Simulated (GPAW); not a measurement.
# 1T-VS2 monolayer in an electric field, part 2 of 2

How does 1T-VS2 monolayer screen a perpendicular field?

GPAW 26.7.0; GPAW, PAW setups; layer in a repeated cell with vacuum, relaxation of atoms and in-plane cell (the session's first sound run).

So far. Step 5 (In a field): The dipole is now -0.0242 e Å, against -1.3e-4 in the run without a field.

### Step 7. In a field

Level of this step: GPAW, PAW setups; slab in vacuum (GPAW).

run.py

```python
import json
import numpy as np
from ase import Atoms
from gpaw import GPAW, PW
from gpaw.external import ConstantElectricField

slab = Atoms(
    ['S', 'V', 'S'],
    positions=[
        [1.59560, 0.92122, 9.00000],
        [-0.00000, -0.00000, 10.47235],
        [0.00000, 1.84243, 11.94468]],
    cell=[[3.19119, 0.0, 0.0], [-1.5956, 2.76365, 0.0], [0.0, 0.0, 20.9447]],
    pbc=[True, True, False],
    magmoms=[0.0, 1.0, 0.0])

slab.calc = GPAW(mode=PW(400), xc='PBE', kpts={'size': (12, 12, 1), 'gamma': True},
                 occupations={'name': 'fermi-dirac', 'width': 0.05}, nbands='160%',
                 convergence={'density': 1e-05}, maxiter=200,
                 poissonsolver={'dipolelayer': 'xy'},
                 external=ConstantElectricField(0.05, [0, 0, 1]),
                 symmetry={'tolerance': 1e-3}, txt='slab.txt')
result = {}
energy = slab.get_potential_energy()
fermi = slab.calc.get_fermi_level()
v = slab.calc.get_electrostatic_potential().mean((0, 1)) - fermi
n = slab.calc.get_pseudo_density().mean((0, 1))
L = slab.cell[2, 2]
z = np.arange(len(v)) * L / len(v)
low, high = slab.positions[:, 2].min(), slab.positions[:, 2].max()
below, above = np.interp([low - 6.8, high + 6.8], z, v)
slopes = [np.interp(x, z, np.gradient(v, z)) for x in (low - 6.8, high + 6.8)]
eps = np.array([[slab.calc.get_eigenvalues(k, s) for k in range(len(slab.calc.get_ibz_k_points()))]
                for s in range(slab.calc.get_number_of_spins())]) - fermi
top, bottom = eps[eps < 0].max(), eps[eps > 0].min()
dipole = slab.get_dipole_moment()[2]
print(f'energy {energy:.4f} eV, Fermi level {fermi:.4f} eV, dipole {dipole:.5f} e A')
print(f'potential 6.8 A off the faces, from the Fermi level: lower {below:.4f} eV, upper {above:.4f} eV')
print(f'slope of the potential there: lower {slopes[0]:.5f}, upper {slopes[1]:.5f} eV/A')
print(f'nearest levels on the mesh: {top:.4f} and {bottom:.4f} eV')
print('magnetic moment', round(slab.get_magnetic_moment(), 3))
result.update(energy=energy, fermi=fermi, dipole=dipole, below=below, above=above, slopes=slopes, edges=[top, bottom],
              z=z.tolist(), v=v.tolist(), n=n.tolist(), positions=slab.positions.tolist(),
              forces=slab.get_forces(apply_constraint=False).tolist(), moments=slab.get_magnetic_moments().tolist())
json.dump(result, open('result.json', 'w'))
```

Started as:

```sh
OMP_NUM_THREADS=1 OPENBLAS_NUM_THREADS=1 python run.py
```

The log of the run:

```text
energy -19.2255 eV, Fermi level -2.0906 eV, dipole 0.01211 e A
potential 6.8 A off the faces, from the Fermi level: lower 5.6489 eV, upper 5.4004 eV
slope of the potential there: lower 0.00001, upper -0.00002 eV/A
nearest levels on the mesh: -0.0661 and 0.0072 eV
magnetic moment 0.347
```

It took 2.6 min on 1 thread of Intel Xeon Platinum 8488C (Sapphire Rapids), shared host; peak memory 0.41 GiB.

The electrostatic potential energy of an electron (without an applied field's), less the Fermi level, planar mean by z:

```
z (Å)  electrostatic potential energy of an electron (without an applied field's), less the Fermi level, planar mean (eV)
    0                                                                                                                5.52
    2                                                                                                                5.65
    4                                                                                                                5.65
    6                                                                                                                5.64
    8                                                                                                                3.48
   10                                                                                                               -8.11
   12                                                                                                               -18.1
   14                                                                                                                5.33
   16                                                                                                                5.40
   18                                                                                                                5.40
   20                                                                                                                5.40
```

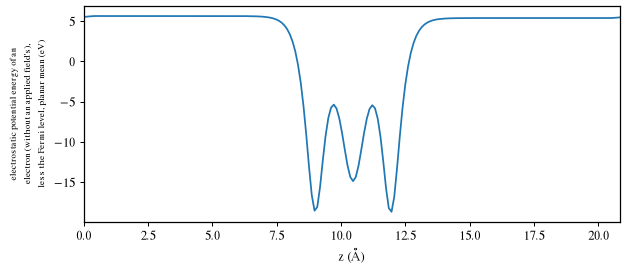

Electrostatic potential energy of an electron (without an applied field's), less the Fermi level, planar mean, plotted against z.

### Step 8. Field on

Edit run.py of step 7 so:

```diff
@@ -20,3 +20,3 @@
                  poissonsolver={'dipolelayer': 'xy'},
-                 external=ConstantElectricField(0.05, [0, 0, 1]),
+                 external=ConstantElectricField(0.1, [0, 0, 1]),
                  symmetry={'tolerance': 1e-3}, txt='slab.txt')
```

The log of the run:

```text
energy -19.2264 eV, Fermi level -2.0909 eV, dipole 0.02422 e A
potential 6.8 A off the faces, from the Fermi level: lower 5.7735 eV, upper 5.2766 eV
slope of the potential there: lower 0.00001, upper -0.00002 eV/A
nearest levels on the mesh: -0.0662 and 0.0071 eV
magnetic moment 0.347
```

Wall time 2.8 min (1 thread); peak memory 0.4 GiB.

The electrostatic potential energy of an electron (without an applied field's), less the Fermi level, planar mean by z:

```
z (Å)  electrostatic potential energy of an electron (without an applied field's), less the Fermi level, planar mean (eV)
    0                                                                                                                5.53
    2                                                                                                                5.77
    4                                                                                                                5.77
    6                                                                                                                5.77
    8                                                                                                                3.59
   10                                                                                                               -8.09
   12                                                                                                               -18.2
   14                                                                                                                5.20
   16                                                                                                                5.28
   18                                                                                                                5.28
   20                                                                                                                5.28
```

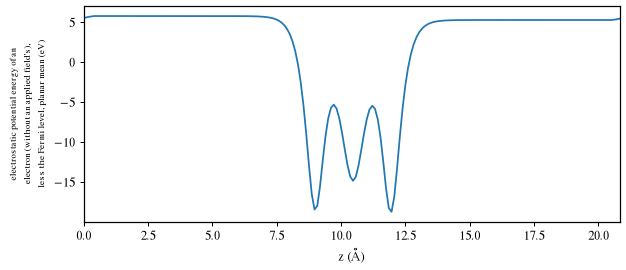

Electrostatic potential energy of an electron (without an applied field's), less the Fermi level, planar mean, plotted against z.

The dipole is now 0.0242 e Å, against -1.3e-4 in the run without a field.

### Step 9. In a field

Edit run.py of step 8 so:

```diff
@@ -20,3 +20,3 @@
                  poissonsolver={'dipolelayer': 'xy'},
-                 external=ConstantElectricField(0.1, [0, 0, 1]),
+                 external=ConstantElectricField(0.2, [0, 0, 1]),
                  symmetry={'tolerance': 1e-3}, txt='slab.txt')
```

The log of the run:

```text
energy -19.2300 eV, Fermi level -2.0920 eV, dipole 0.04844 e A
potential 6.8 A off the faces, from the Fermi level: lower 6.0236 eV, upper 5.0297 eV
slope of the potential there: lower 0.00001, upper -0.00002 eV/A
nearest levels on the mesh: -0.0661 and 0.0072 eV
magnetic moment 0.347
```

The job ended after 3.1 min (1 thread; peak memory 0.4 GiB).

Table of electrostatic potential energy of an electron (without an applied field's), less the Fermi level, planar mean by z:

```
z (Å)  electrostatic potential energy of an electron (without an applied field's), less the Fermi level, planar mean (eV)
    0                                                                                                                5.53
    1                                                                                                                6.02
    2                                                                                                                6.02
    3                                                                                                                6.02
    4                                                                                                                6.02
    5                                                                                                                6.02
    6                                                                                                                6.02
    7                                                                                                                5.92
    8                                                                                                                3.81
    9                                                                                                               -18.2
   10                                                                                                               -8.04
   11                                                                                                               -7.30
   12                                                                                                               -18.3
   13                                                                                                                3.26
   14                                                                                                                4.96
   15                                                                                                                5.03
   16                                                                                                                5.03
   17                                                                                                                5.03
   18                                                                                                                5.03
   19                                                                                                                5.03
   20                                                                                                                5.03
```

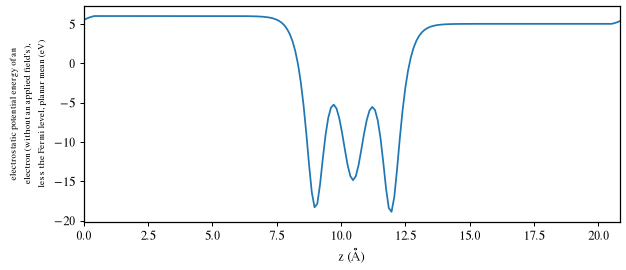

Electrostatic potential energy of an electron (without an applied field's), less the Fermi level, planar mean against z.

The dipole is now 0.0484 e Å, against -1.3e-4 in the run without a field.

### Step 10. In a field

Edit run.py of step 9 so:

```diff
@@ -20,3 +20,3 @@
                  poissonsolver={'dipolelayer': 'xy'},
-                 external=ConstantElectricField(0.2, [0, 0, 1]),
+                 external=ConstantElectricField(0.3, [0, 0, 1]),
                  symmetry={'tolerance': 1e-3}, txt='slab.txt')
```

The log of the run:

```text
energy -19.2360 eV, Fermi level -2.0938 eV, dipole 0.07267 e A
potential 6.8 A off the faces, from the Fermi level: lower 6.2748 eV, upper 4.7837 eV
slope of the potential there: lower 0.00001, upper -0.00002 eV/A
nearest levels on the mesh: -0.0660 and 0.0072 eV
magnetic moment 0.347
```

The job ended after 3.2 min (1 thread; peak memory 0.41 GiB).

The electrostatic potential energy of an electron (without an applied field's), less the Fermi level, planar mean by z:

```
z (Å)  electrostatic potential energy of an electron (without an applied field's), less the Fermi level, planar mean (eV)
    0                                                                                                                5.53
    1                                                                                                                6.27
    2                                                                                                                6.27
    3                                                                                                                6.27
    4                                                                                                                6.27
    5                                                                                                                6.27
    6                                                                                                                6.27
    7                                                                                                                6.17
    8                                                                                                                4.03
    9                                                                                                               -18.1
   10                                                                                                               -8.00
   11                                                                                                               -7.35
   12                                                                                                               -18.5
   13                                                                                                                3.04
   14                                                                                                                4.72
   15                                                                                                                4.78
   16                                                                                                                4.78
   17                                                                                                                4.78
   18                                                                                                                4.78
   19                                                                                                                4.78
   20                                                                                                                4.78
```

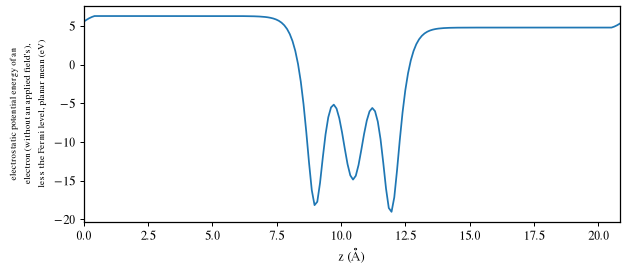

Electrostatic potential energy of an electron (without an applied field's), less the Fermi level, planar mean against z.

The dipole is now 0.0727 e Å, against -1.3e-4 in the run without a field.

### Step 11. The series

The members are put on one axis.

This step: induced dipole against applied field (GPAW 26.7.0).

Dipole along the normal against field:

```
field (V/Å)  dipole along the normal (e·Å)
     -0.200                        -0.0484
     -0.100                        -0.0242
     -0.050                        -0.0121
      0.000                        -1.3e-4
      0.050                         0.0121
      0.100                         0.0242
      0.200                         0.0484
      0.300                         0.0727
```

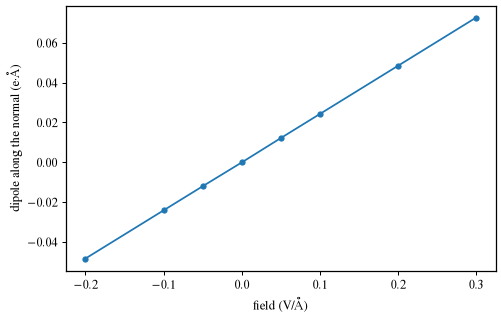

Dipole along the normal, plotted against field.

### Step 12. Outcome

| Quantity | Value |
| --- | --- |
| work function, both faces | 5.53 eV |
| dipole along the normal | -1.3e-4 e Å |
| induced dipole per field | 0.242 e Å per V/Å |
| out-of-plane polarisability per area, α/(ε0 A) | 4.97 Å |

What this shows: The field induces 0.242 e Å per V/Å, a polarisable thickness α/(ε0 A) of 4.97 Å beside 2.94 Å between the outermost nuclei. A perfect conductor would give the distance between its two image planes; a dielectric of thickness t gives t(1 - 1/ε). The induced dipole is linear in the field over this range. One magnetic start was tried; another order may lie lower. The layer's cell and atoms come from the relaxation; spin-orbit coupling and temperature are left out.

[Logs are printed without paths, hosts, clocks, repeated set-up lines and the standing remarks that a program may print on its own settings, such as how far it seeks lower states.]

[Hosts, paths, dates, database ids (printed as entryN), source tags and the programs' standing remarks are cut or masked in the printed files.]
